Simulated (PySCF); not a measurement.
# Run report: C2H10N2Si, NMR shielding calculation

The run: NMR shielding calculation of C2H10N2Si. Method and program: GIAO BP86/MINI NMR shielding, non-relativistic, gas phase (PySCF 2.14.0).

The geometry comes from this level: GFN2-xTB. It belongs to a series of runs on one base structure; here: BP86/MINI; conv 1e-08. Figures and captions count atoms from 1; the log counts them from 0 in places.

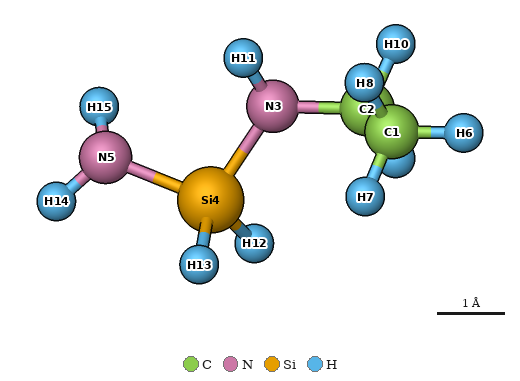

Fig. 1: The input geometry (ball-and-stick view, seen at a tilt; atoms are numbered from 1 in the order of the input). Bond lengths as drawn: C–C 1.53 Å, C–H 1.09 to 1.10 Å, C–N 1.44 Å, H–N 1.01 Å, H–Si 1.47 Å and N–Si 1.72 to 1.73 Å.

### Key numbers

- outcome: converged
- total energy: −478.137150 hartree
- HOMO: −6.02 eV
- LUMO: 0.51 eV
- dipole moment: 1.42 D
- isotropic shielding, C: 177.4 to 196.3 ppm
- isotropic shielding, N: 320.5 to 346.0 ppm
- isotropic shielding, Si: 638.7 ppm
- isotropic shielding, H: 27.4 to 32.5 ppm
- hardware: 1 CPU thread, shared host
- wall time: 7.1 s
- peak memory: 0.32 GiB

### Notes

Settings noted for this run: BP86/MINI; conv 1e-08.

### Input file
```
{"job": {"kind": "nmr", "xc": "BP86", "basis": "MINI", "pop": true, "scf": {"conv": 1e-08}}, "charge": 0, "multiplicity": 1}
C     -2.124554    -0.457789    -0.502491
C     -1.249744     0.674362     0.035296
N      0.103804     0.640561    -0.455827
Si     1.319563    -0.367615     0.220545
N      2.710946     0.031146    -0.719506
H     -3.130477    -0.385553    -0.096324
H     -1.698502    -1.418087    -0.223230
H     -2.183225    -0.408042    -1.588061
H     -1.206802     0.610260     1.124337
H     -1.701292     1.638123    -0.231924
H      0.137308     0.770226    -1.456848
H      1.340353    -0.024834     1.651082
H      1.193297    -1.825485     0.068835
H      3.555755    -0.477828    -0.521360
H      2.929156     1.008545    -0.832090
```

The first line tells a small driver script what to run in PySCF; the rest is the geometry in Å.

Command:
```bash
OMP_NUM_THREADS=1 python <driver script> task.json out
```

### What the program printed
```
final grid: 110048 points
cycle   1  E = -478.0005765345  dE =  4.856e-01  |g| = 6.362e-01  |ddm| = 5.304e+00
cycle   2  E = -477.7563157949  dE =  2.443e-01  |g| = 1.111e+00  |ddm| = 3.140e+00
cycle   3  E = -478.1352104589  dE = -3.789e-01  |g| = 6.352e-02  |ddm| = 2.200e+00
cycle   4  E = -478.1369041050  dE = -1.694e-03  |g| = 2.716e-02  |ddm| = 2.172e-01
cycle   5  E = -478.1371319550  dE = -2.278e-04  |g| = 6.701e-03  |ddm| = 5.304e-02
cycle   6  E = -478.1371489236  dE = -1.697e-05  |g| = 1.971e-03  |ddm| = 1.705e-02
cycle   7  E = -478.1371501457  dE = -1.222e-06  |g| = 3.213e-04  |ddm| = 3.953e-03
cycle   8  E = -478.1371501833  dE = -3.756e-08  |g| = 3.689e-05  |ddm| = 6.999e-04
cycle   9  E = -478.1371501837  dE = -4.052e-10  |g| = 1.311e-05  |ddm| = 7.949e-05
converged SCF energy = -478.1371501837

GIAO shielding tensors (ppm)
atom      isotropic    diamagn.    paramagn.     s11        s22        s33       span
  0 C      196.280     239.762     -43.482    189.062    192.937    206.842     17.781
  1 C      177.411     234.753     -57.341    156.699    174.355    201.180     44.481
  2 N      320.487     301.112      19.375    232.210    283.592    445.659    213.449
  3 Si     638.729     871.349    -232.620    567.302    606.086    742.800    175.498
  4 N      346.038     305.647      40.392    255.118    296.162    486.836    231.719
  5 H       29.434      28.920       0.514     23.631     26.037     38.634     15.002
  6 H       29.916      23.981       5.935     24.546     29.637     35.564     11.018
  7 H       29.978      26.800       3.178     24.946     27.893     37.094     12.148
  8 H       28.953      25.509       3.444     22.591     28.731     35.537     12.945
  9 H       28.222      27.837       0.385     21.622     26.641     36.402     14.781
 10 H       32.275      27.156       5.119     20.127     32.235     44.462     24.335
 11 H       27.521      28.479      -0.958     22.919     25.215     34.429     11.510
 12 H       27.372      27.768      -0.396     22.808     25.603     33.706     10.898
 13 H       32.548      28.717       3.831     22.405     27.674     47.566     25.161
 14 H       32.244      26.572       5.672     21.926     29.719     45.087     23.161
```

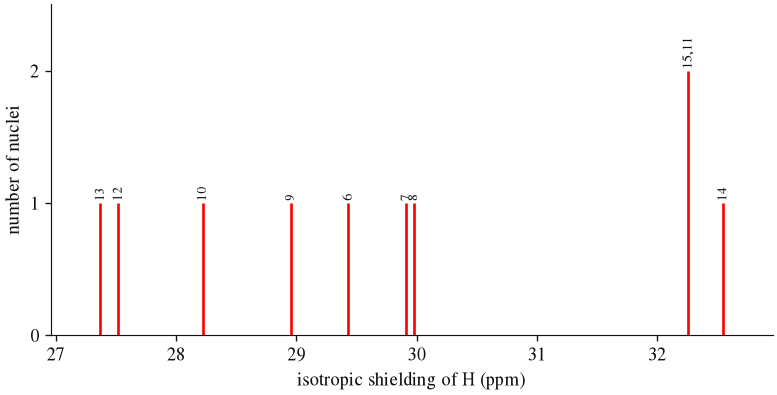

Fig. 2: Isotropic shieldings of the hydrogen nuclei in this fixed geometry, labelled by atom number; shielding grows to the right, so chemical shift grows to the left. The least shielded is H13 (27.4 ppm), the most shielded H14 (32.5 ppm).

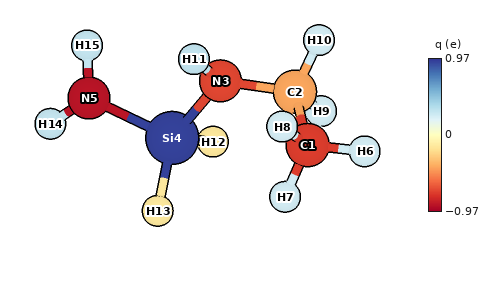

Fig. 3: Mulliken charges, as the colour of each atom (ball-and-stick view, seen at a tilt; atoms are numbered from 1 in the order of the input; Mulliken charges depend strongly on the basis). By element: C −0.73 to −0.40, N −0.89 to −0.70, Si +0.92 and H −0.14 to +0.30 e.

Hardware: one thread of Intel Xeon Platinum 8259CL. The machine was shared with other jobs.
